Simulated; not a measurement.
# The potential step between two gates: 1T-HfS2 bilayer, AA

Two oppositely charged gates put a neutral stack in a displacement field D. The voltage between them is D/ε₀ times an electrical distance, shorter than the real one because the stack screens.

**Method.** Plane waves with PAW datasets (the program's set soft_2), PBE-D3(BJ); isolated slab, charged sheets 4.5 Å from the outer atoms behind model barriers, atoms held. Voltages count from the uncharged case.

```
  run  D/ε₀ (V/nm)  step in an electron's potential, upper less lower gate (eV)
run 1       −3.619                                                       −3.001
run 2       −1.810                                                       −1.501
run 3        0.000                                                        0.000
run 4        1.810                                                        1.501
run 5        3.619                                                        3.001
run 6        5.428                                                            ?
```

Q: Estimate the withheld value from the rows shown.

A least-squares line through the 5 rows shown has slope 0.8292 and intercept 0.0000; no row lies more than 0.001 eV off it. The size of the slope, 0.829 nm, is the electrical distance; the sheets are 1.771 nm apart, and screening reaches beyond the outer atoms. At 5.428 it gives 0.8292 × 5.428 + 0.0000 = 4.501 eV, beyond the rows fitted. Rounding and scatter of the rows alone allow about ±0.001 eV there.

The run itself gives 4.498 eV: a miss of −0.003 eV, or 0.1 % of the value. Screening stays linear to within 1 % over this range.

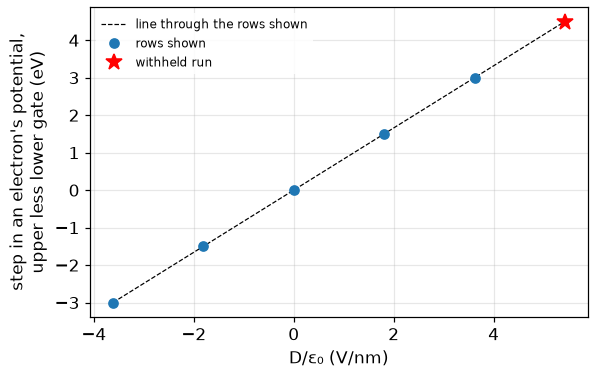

The fit and the withheld run.

**Limits.** The gates are model sheets, not atoms. Spin-orbit coupling is left out, which changes the bands of elements this heavy.

Wall times in the study that this comes from, which may hold more runs than are used here (PBE-D3(BJ), HfS2, 6 atoms, cutoff 420 eV), all on 4 threads of Arm Neoverse V2, shared host:

| run | k-mesh | runs | wall time |
| --- | --- | --- | --- |
| cell relaxation | 12×12×1 | 1 | 60 s |
| SCF, bands and DOS | 24×24×1 | 3 | 73 to 80 s each |
| SCF and bands | 24×24×1 | 3 | 78 to 82 s each |

[Logs are printed without paths, hosts, clocks, repeated set-up lines and the standing remarks that a program may print on its own settings, such as how far it seeks lower states.]
